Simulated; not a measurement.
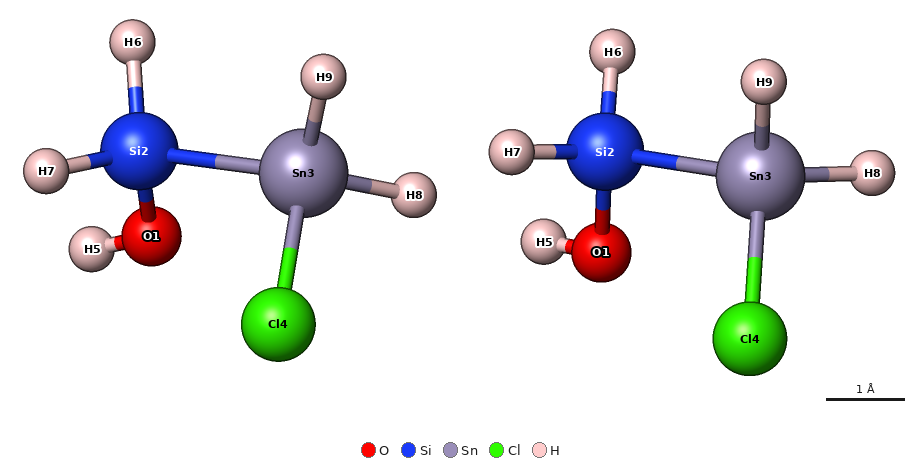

Two geometries of SnSiH5OCl, drawn at one scale. One is the start of a relaxation, the other its converged end. A ball-and-stick model, seen from a free direction.

Method: RKS PBE0/def2-SVP. Set-up: no spin polarisation; force threshold 0.015 eV/Å; at most 40 steps.

**Which of the two is the end point?**

The left one is the relaxed one. The run prepares an end point of a later path (torsion) calculation, from a guessed geometry. H6 moves most after the best rigid fit: 0.35 Å. Largest moves by element: H 0.35 Å, O 0.27 Å, Cl 0.26 Å, Si 0.07 Å, Sn 0.06 Å. Among the contacts that change: Si2–Sn3 2.491 → 2.567 Å, Sn3–Cl4 2.416 → 2.372 Å, O1–Si2 1.712 → 1.668 Å, Sn3–H9 1.744 → 1.715 Å. Among the angles between lasting bonds that change: Si2–O1–H5 106.5° → 117.4°, Si2–Sn3–H9 109.9° → 114.3°, Si2–Sn3–Cl4 110.1° → 106.1°. Over 13 geometry steps the energy falls by 0.171 eV. The largest force component goes from 2 to 0.0055 eV/Å. The forces were under the threshold at step 9, but the run went on from there.

Timing: the PBE0/def2-SVP relaxation behind this (9 atoms in its input) took 34 s on 2 threads of Intel Xeon Platinum 8488C (Sapphire Rapids), with a peak memory of 0.26 GiB. The host was shared with other jobs. The program was a development build.
